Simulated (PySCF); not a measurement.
**C₈H₉O: EPR calculation**

C₈H₉O, multiplicity 2, SMILES Cc1[c]cc(CO)cc1, computed with UKS B3LYP, pcH-1 on C H O, non-relativistic, mean-field spin-orbit, GIAO (PySCF 2.14.0).

It belongs to a series of runs on one base structure; here: H removed from aryl C.

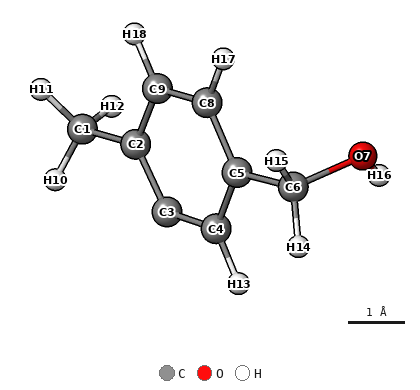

*The structure as given in the input (ball-and-stick view, seen at a tilt; atoms are numbered from 1 in the order of the input).*

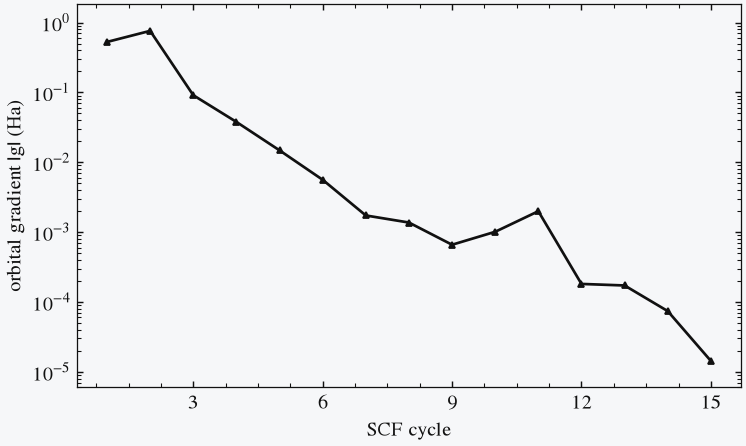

*Convergence of the self-consistent field: orbital gradient |g| against the SCF cycle.*

All cycles printed in the log are drawn one after another.

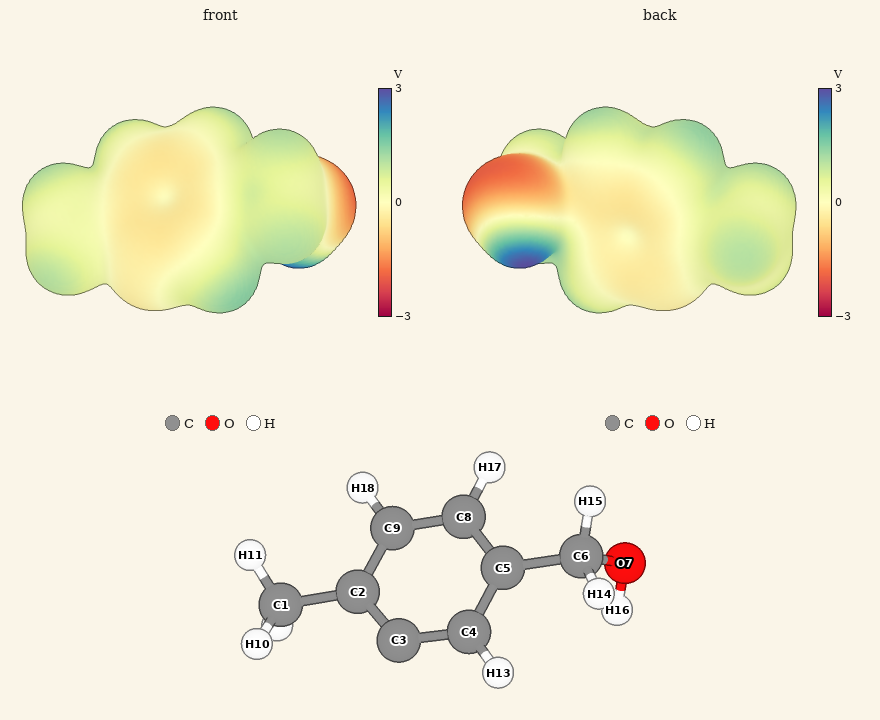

*The electrostatic potential painted on the density surface at 0.004 e/bohr³, seen at a tilt and from behind; red is negative and blue positive. The bare structure is drawn below in the same view.*

A positive charge is drawn to the negative regions and a negative charge to the positive ones.

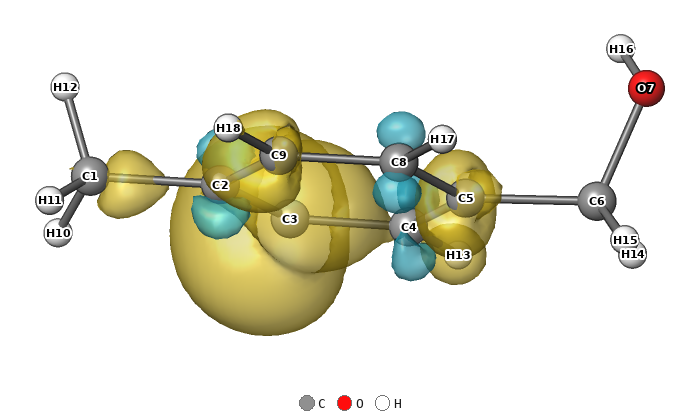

*Isosurfaces of the spin density at +0.02 (yellow) and −0.02 e/Å³ (cyan), seen from the side.*

The unpaired spin (1 electron) lies mostly on C3 (about 0.8), in electrons by Hirshfeld's partition.

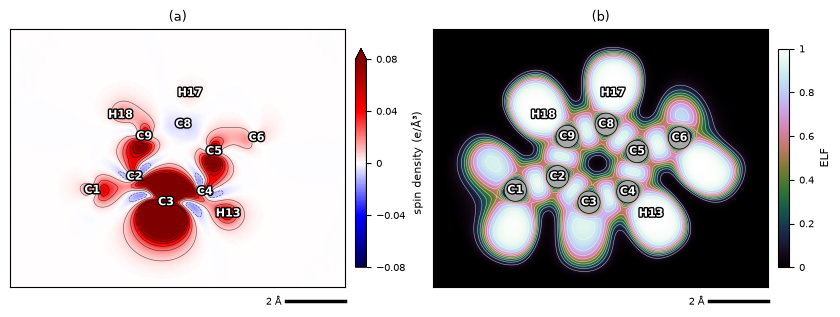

*(a) spin density; (b) electron localisation function on the plane of atoms C8, C9 and H18. Grey discs, where drawn, cover atomic cores.*

The section cuts through C and H sites. C–C (1.36 Å): the ELF peaks at about 0.95 between the atoms (a shared electron pair). C–C (1.50 Å): the ELF peaks at about 0.95 between the atoms, which marks a covalent bond. The unpaired spin (1 electron) lies mostly on C3 (about 0.8), in electrons by Hirshfeld's partition.

The input that produced these results follows, with the program's output.

The input
```
{"job": {"kind": "epr", "basis": "pcH-1"}, "charge": 0, "multiplicity": 2}
C      3.115791    -0.521423     0.154744
C      1.651988    -0.249646    -0.006715
C      0.883434    -0.827730    -0.980061
C     -0.449468    -0.628886    -1.166449
C     -1.111048     0.243578    -0.295947
C     -2.596816     0.468635    -0.420325
O     -3.325208    -0.200435     0.589102
C     -0.377725     0.851116     0.714607
C      0.975331     0.614404     0.860707
H      3.547841    -0.858142    -0.783988
H      3.638051     0.371892     0.490080
H      3.268411    -1.302818     0.899742
H     -0.992805    -1.117528    -1.962999
H     -2.943496     0.153099    -1.415245
H     -2.832275     1.528091    -0.288464
H     -3.110330    -1.139403     0.553148
H     -0.882294     1.520399     1.396520
H      1.531859     1.101114     1.649886
```

The first line tells a small driver script what to run in PySCF; the rest is the geometry in Å.

Command:
```bash
OMP_NUM_THREADS=1 python <driver script> task.json out
```

What the program printed
```
UKS, coarse grid
  cycle   1  E = -385.32097125  |g| = 5.28e-01
  cycle   2  E = -385.21911904  |g| = 7.61e-01
  cycle   3  E = -385.42964813  |g| = 9.12e-02
  cycle   4  E = -385.43277829  |g| = 3.78e-02
  cycle   5  E = -385.43345283  |g| = 1.48e-02
  cycle   6  E = -385.43356740  |g| = 5.61e-03
  cycle   7  E = -385.43359151  |g| = 1.73e-03
  cycle   8  E = -385.43359718  |g| = 1.37e-03
  cycle   9  E = -385.43360011  |g| = 6.59e-04
UKS, final grid
  cycle   1  E = -385.43361332  |g| = 1.01e-03
  cycle   2  E = -385.43361195  |g| = 1.99e-03
  cycle   3  E = -385.43361418  |g| = 1.81e-04
  cycle   4  E = -385.43361429  |g| = 1.72e-04
  cycle   5  E = -385.43361435  |g| = 7.39e-05
  cycle   6  E = -385.43361436  |g| = 1.43e-05
E = -385.43361436 Eh   <S^2> = 0.7568 (exact 0.7500)
g shifts (ppm)      1          2          3
  rmc          -164       -164       -164
  gc             29         15        -13
  oz_so        -621        -30        884
  total        -757       -179        707
hyperfine (MHz)  atom isotope    a_iso     a_fc   dipolar eigenvalues
    0   13C      27.22      27.22     -2.81     -2.55      5.37
    1   13C      14.48      14.48    -14.14     -2.28     16.41
    2   13C     381.91     381.91    -78.59    -62.12    140.71
    3   13C      13.28      13.28    -13.62     -2.50     16.12
    4   13C      41.31      41.31     -6.75     -2.67      9.42
    5   13C       4.37       4.37     -1.34     -1.19      2.53
    6   17O      -0.48      -0.48     -1.25      0.61      0.64
    7   13C      -6.53      -6.53     -6.22      2.25      3.97
    8   13C      42.15      42.15     -5.99     -2.08      8.06
    9    1H      -2.82      -2.82     -5.18     -2.97      8.16
   10    1H      -1.78      -1.78     -2.30     -1.84      4.14
   11    1H      -5.70      -5.70     -2.82     -2.30      5.12
   12    1H      57.17      57.17     -6.88     -5.65     12.53
   13    1H      -0.41      -0.41     -1.61     -0.86      2.47
   14    1H       4.26       4.26     -1.26     -0.72      1.98
   15    1H       0.08       0.08     -1.21     -0.52      1.73
   16    1H       5.75       5.75     -1.57      0.33      1.24
   17    1H      20.20      20.20     -3.03     -2.12      5.16
```

Key numbers

```csv
quantity,value
outcome,converged
total energy,−385.433614 hartree
⟨S²⟩,0.757
isotropic g,2.0022
hardware,"1 CPU thread, shared host"
wall time,80 s
peak memory,1.1 GiB
```

Hardware: one thread of AMD EPYC 7B13. The machine was shared with other jobs.
